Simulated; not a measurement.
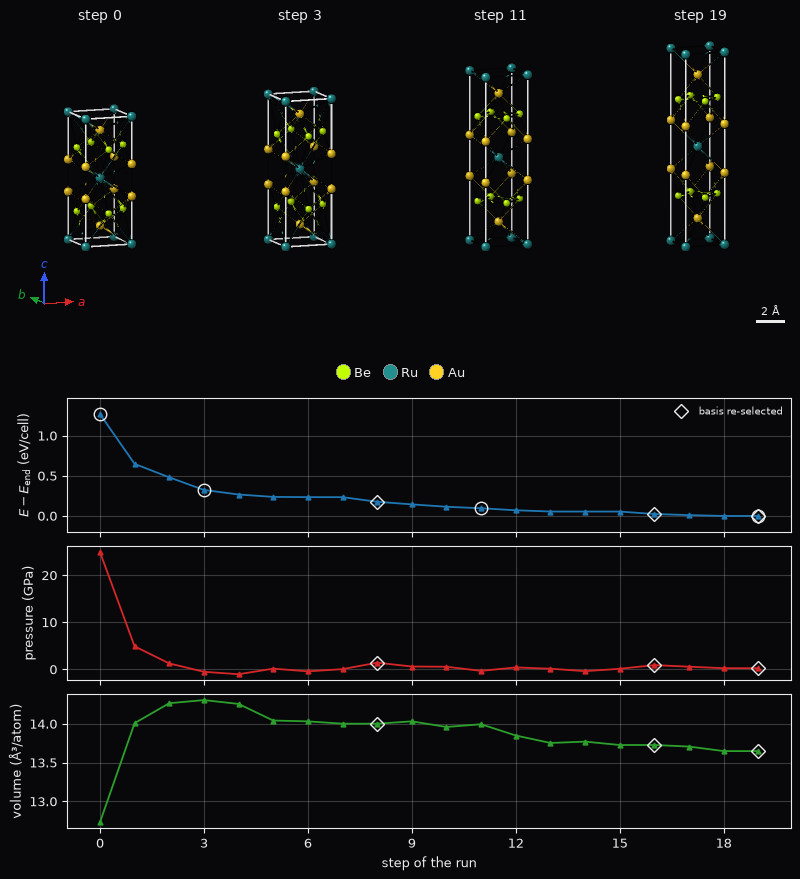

Frames of a relaxation of solid Be2RuAu2 (built on the ThCr2Si2 type) (coarse preliminary run), marked on the history of the run. A ball-and-stick model of the conventional cell (2 times the calculation's cell), seen slightly off an axis. Lengths and directions refer to the drawn axes.

Case: ThCr2Si2 type (I4/mmm, No. 139).

Theory: DFT PBE, scalar-relativistic, plane waves, PAW. (plane-wave cutoff 420 eV; k-point mesh 6 × 6 × 6; occupations gaussian; smearing width 0.1 eV; no spin polarisation; cell and atoms relaxed; force threshold 0.04 eV/Å; at most 70 steps)

What happens along the run?

Answer. The largest moves relative to the cell, 0.012 Å, are those of Au atoms. Ru and Be stay in place. The drawn cell changes as follows: a = b 3.647 → 3.077 Å (−15.6 %), c 9.570 → 14.418 Å (+50.7 %); the volume changes by +7.2 %. Some distances before and after: Au–Au 2.412 → 3.657 Å, Be–Ru 3.008 → 3.919 Å, Ru–Ru 3.647 → 3.077 Å, Be–Be 2.579 → 2.176 Å. Near contacts open, among them: Au–Au (2.41 → 3.66 Å). Among the angles between lasting bonds that change: Au–Be–Au 113.9° → 81.8°, Au–Be–Au 107.3° → 124.8°. The space group stays I4/mmm (No. 139). Over 16 accepted moves (19 points after the start) the energy falls by 1.270 eV per cell of the calculation. Largest force component: 1.2 eV/Å at the start, 0.03 eV/Å at the end. Pressure: 24.96 GPa at the start and 0.26 GPa at the end. The SCF was repeated 3 times at an unchanged geometry on a basis and grid sized afresh for the cell, which shifted the energy by 57.7 meV per cell of the calculation at most. The run took 85 s on 1 thread of Arm Neoverse V1, on a shared host, peak memory 0.38 GiB. Energy changes below include the shifts from bases selected anew. From step 0 to 3: Au atoms move most (0.06 Å), volume +12.4 %, energy −0.946 eV per cell of the calculation. From step 3 to 11: volume −2.2 %, energy −0.228 eV per cell of the calculation. From step 11 to 19: Au atoms move most (0.08 Å), volume −2.5 %, energy −95.7 meV per cell of the calculation.

```
step  E − E(0), meV/atom  largest force component, eV/Å  pressure, GPa  volume, Å³/atom                      note
   0                0.00                         1.2386          24.96           12.731                          
   1             -124.22                         0.9792           4.90           14.009                          
   2             -157.81                         0.6221           1.27           14.267                          
   3             -189.24                         0.1245          -0.51           14.307                          
   4             -200.59                         0.2067          -1.03           14.257                          
   5             -206.58                         0.0178           0.16           14.043                          
   6             -207.13                         0.0167          -0.42           14.033                          
   7             -207.21                         0.0015           0.05           14.003                          
   8             -218.76                         0.0007           1.43           14.003  same geometry, new basis
   9             -225.21                         0.0279           0.61           14.033                          
  10             -231.14                         0.1905           0.56           13.960                          
  11             -234.92                         0.0330          -0.32           13.995                          
  12             -239.89                         0.0374           0.41           13.850                          
  13             -243.05                         0.0659           0.15           13.754                          
  14             -243.10                         0.0403          -0.38           13.771                          
  15             -243.16                         0.0016           0.12           13.728                          
  16             -249.17                         0.0005           0.91           13.728  same geometry, new basis
  17             -251.96                         0.0230           0.57           13.708                          
  18             -254.04                         0.0304           0.25           13.649                          
  19             -254.05                         0.0303           0.26           13.649  same geometry, new basis
```
